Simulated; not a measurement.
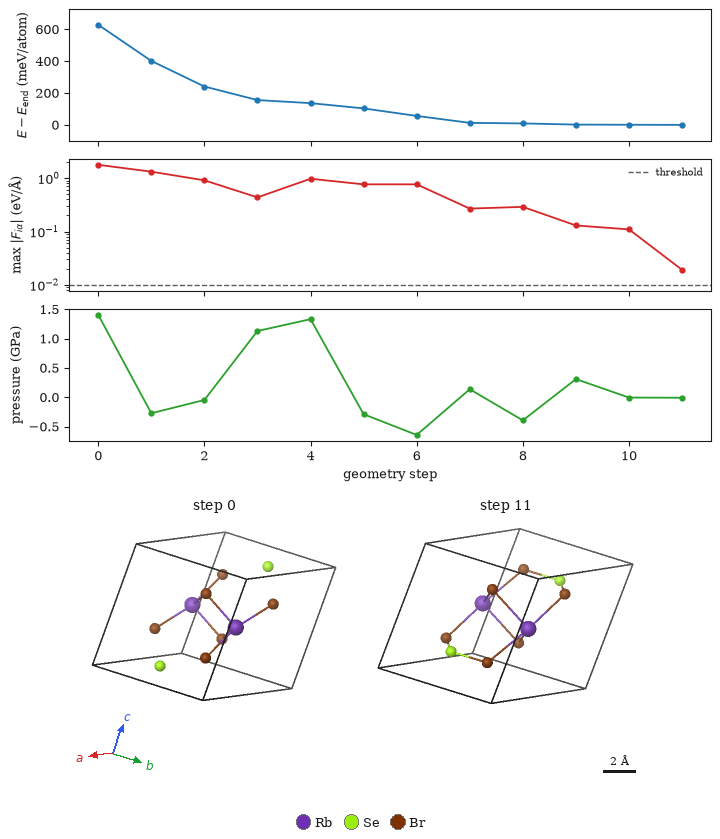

First and last geometry of a relaxation of crystalline RbSeBr3 (built on the CoNiO3-2 type type), with the history of the run. The picture is a ball-and-stick view of the cell of the calculation, seen from a free direction.

Method: DFT, PBEsol, plane waves, PAW.

Input
```yaml
crystal:
  lattice:
    - [7.58314312, 0.0, 0.0]
    - [-3.70939936, 6.61482905, 0.0]
    - [-3.7377113, -2.15437159, 7.06586389]
  atoms:
    - { symbol: Rb, position: [0.683719, 0.835758, 0.523294] }
    - { symbol: Rb, position: [0.313561, 0.162176, 0.476612] }
    - { symbol: Se, position: [0.712577, 0.353937, 0.068116] }
    - { symbol: Se, position: [0.287914, 0.646354, 0.932458] }
    - { symbol: Br, position: [0.824509, 0.777027, 0.267949] }
    - { symbol: Br, position: [0.512176, 0.952962, 0.733628] }
    - { symbol: Br, position: [0.781406, 0.562898, 0.732036] }
    - { symbol: Br, position: [0.218782, 0.436929, 0.267159] }
    - { symbol: Br, position: [0.488584, 0.047513, 0.2656] }
    - { symbol: Br, position: [0.17677, 0.224445, 0.733149] }
kpoints:
  mp_grid: { grid: [4, 4, 4] }
hamiltonian:
  xc: pbesol
scf:
  occupations: { method: fermi_dirac, width: 0.03 }
relax:
  f_tol: 0.01
  cell: {}
  max_steps: 120
```

Run as
```bash
dft run input.yaml --threads 4 --pin off --max-ram 4608MiB --backend cpu --events-out ev --progress --plain --runs-dir out
```

Question: Read the history and describe the run.

Answer: The run was cut off at its time limit before the relaxation converged, so the last structure is only a point on the way. The energy falls by 629 meV per atom in 11 geometry steps. Largest force component: 1.8 eV/Å at the start, 0.019 eV/Å at the end. Pressure: 1.41 GPa at the start and −0.01 GPa at the end. The largest moves relative to the cell, 1.10 Å, are those of Se3 and Se4. Se4 goes along [−2 −1 −3]. Largest moves by element: Se 1.10 Å, Br 0.60 Å, Rb 0.10 Å. The volume changes by +11.3 %, with a 7.583 → 8.142 Å (+7.4 %), b 7.584 → 7.738 Å (+2.0 %), c 8.279 → 8.608 Å (+4.0 %), α 90.4° → 89.5°, β 116.8° → 119.5°, γ 119.3° → 118.8°. Near-neighbour distances that change, for instance: Rb1–Se4 4.176 → 5.266 Å, Se4–Br8 3.321 → 4.195 Å, Se3–Br7 3.329 → 4.197 Å, Se3–Br10 3.325 → 4.154 Å. New bonds form: Se3–Br5 (3.12 → 2.46 Å), Se3–Br8 (3.12 → 2.54 Å), Se3–Br9 (3.11 → 2.53 Å), Se4–Br10 (3.12 → 2.46 Å). Bond angles that change, for instance: Br6–Rb1–Br9 82.1° → 97.6°, Rb1–Br9–Rb2 97.8° → 82.4°, Rb1–Br7–Rb2 96.7° → 85.1°. Within 0.06 Å the space group is P-1 at the start and P-1 at the end; at a tighter tolerance small leftover displacements or strains of the cell lower it.

Limits of the set-up: layers or molecules are held without a dispersion correction, so their spacing is unreliable.

Run time: the PBEsol relaxation behind this (10 atoms in its input) was stopped at its time limit after 5.7 min of wall time on 4 threads of Intel Xeon at 2.5 GHz (Skylake/Cascade Lake), with a peak memory of 1.1 GiB. The host was shared, and the program was a development build.
